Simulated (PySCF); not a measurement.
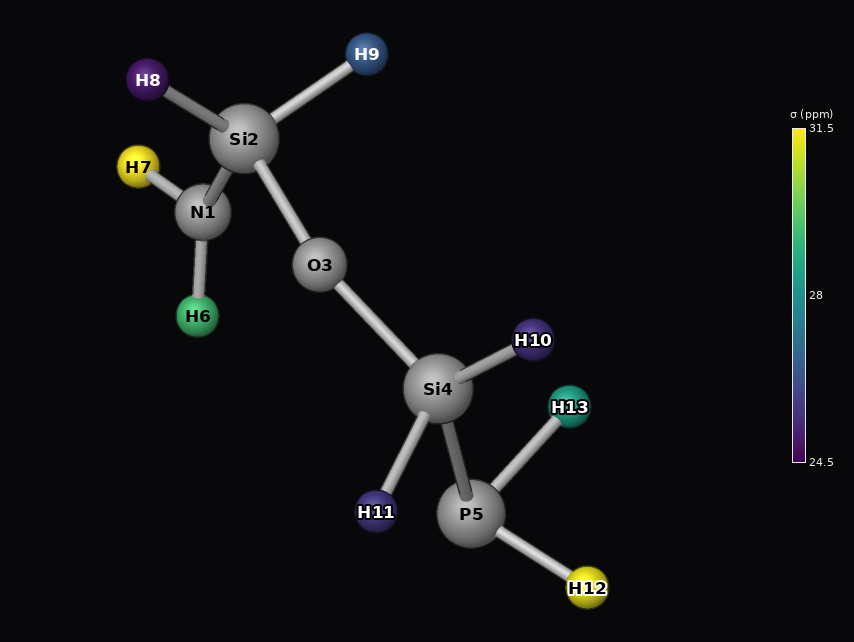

Atoms are coloured by their isotropic NMR shieldings (H only, the others grey). Geometry: a frame of a GFN2-xTB molecular-dynamics simulation, not a minimum. Properties computed with GIAO PBE0/pcSseg-1 NMR shielding, non-relativistic, gas phase (PySCF 2.14.0).

### Which H atom is the most shielded (lowest chemical shift)?

H7 (31.42 ppm).

### Which H atom is the least shielded (highest chemical shift)?

H8 (25.00 ppm).

### How wide is the range of H shifts?

6.42 ppm.

List the isotropic NMR shieldings of the H atoms.

```json
{"atom": "H6", "σ (ppm)": "29.39"}
{"atom": "H7", "σ (ppm)": "31.42"}
{"atom": "H8", "σ (ppm)": "25.00"}
{"atom": "H9", "σ (ppm)": "26.48"}
{"atom": "H10", "σ (ppm)": "25.52"}
{"atom": "H11", "σ (ppm)": "25.70"}
{"atom": "H12", "σ (ppm)": "31.27"}
{"atom": "H13", "σ (ppm)": "28.51"}
```

The PBE0/pcSseg-1 NMR shielding run behind this (13 atoms in its input) took 33 s of wall time on one thread (processor not recorded).
